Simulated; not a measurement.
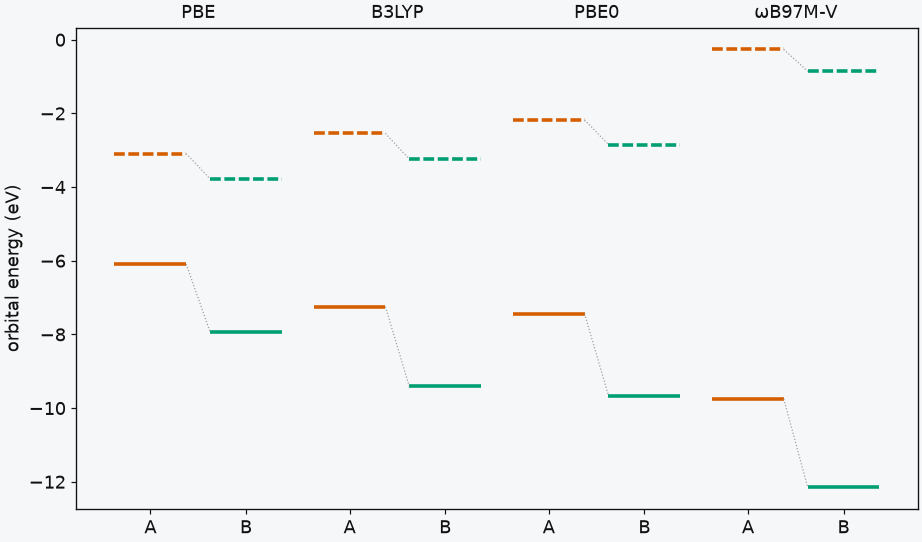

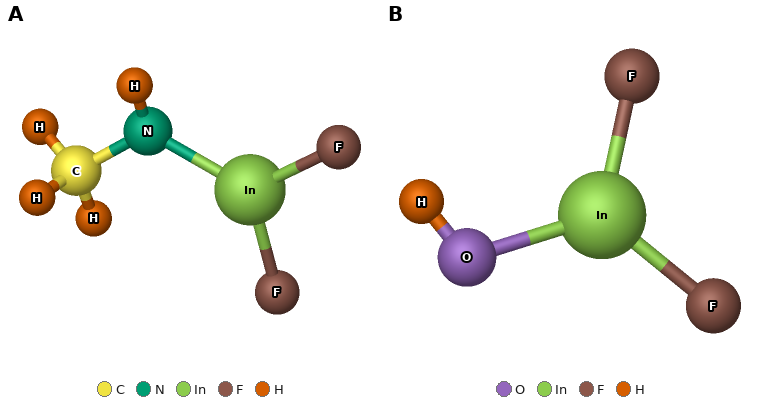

One change: A, CH₄F₂InN (SMILES C[NH][In]([F])[F]), becomes B, InHOF₂ (SMILES [OH][In]([F])[F]). CH₄N (bound through N) on In is replaced by OH. HOMO (solid) and LUMO (dashed) computed in def2-TZVPP at PBE0-D4/def2-TZVP geometries, both minima by their frequencies, gas phase.

What does the change do to HOMO and LUMO?

PBE: the HOMO falls by 1.84 eV, the LUMO falls by 0.69 eV, and the separation goes from 3.00 to 4.16 eV. B3LYP: the HOMO falls by 2.17 eV, the LUMO falls by 0.70 eV, and the separation goes from 4.70 to 6.17 eV. PBE0: the HOMO falls by 2.23 eV, the LUMO falls by 0.67 eV, and the separation goes from 5.26 to 6.82 eV. ωB97M-V: the HOMO falls by 2.39 eV, the LUMO falls by 0.59 eV, and the separation goes from 9.49 to 11.29 eV.

Do the functionals agree on the effect?

They agree on the direction for both levels; the HOMO shift lies between −2.39 and −1.84 eV and the LUMO shift between −0.70 and −0.59 eV, while the separations themselves differ by up to 7.1 eV between functionals.

Caveats: core potentials past krypton; spin-orbit coupling is left out, and with In it can shift these values; one conformer of each flexible molecule.
